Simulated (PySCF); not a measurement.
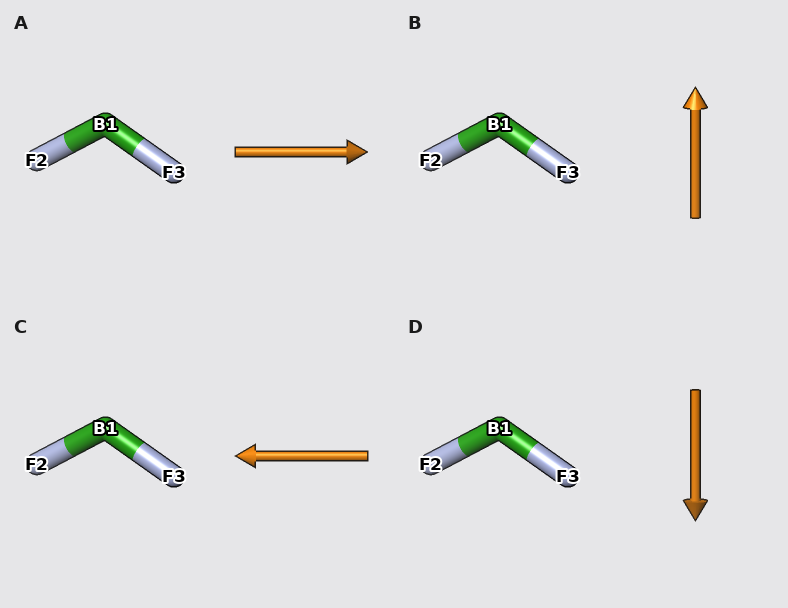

The same molecule four times, each with an arrow. Charge 0, doublet. The computed structure is the end point of a PBE0/def2-TZVP optimisation. Level of theory: UKS-based PBE0, B def2-TZVP, F def2-TZVP; non-relativistic; density fitting (PySCF 2.14.0).

**Which arrow points along the dipole moment, from the negative to the positive end?**

B. The dipole moment is 0.27 D; it points from the side of F2, F3 to the side of B1 (the outermost atoms at the two ends).

The PySCF run behind this (3 atoms in its input) took 9.7 s of wall time on 4 threads (processor not recorded).
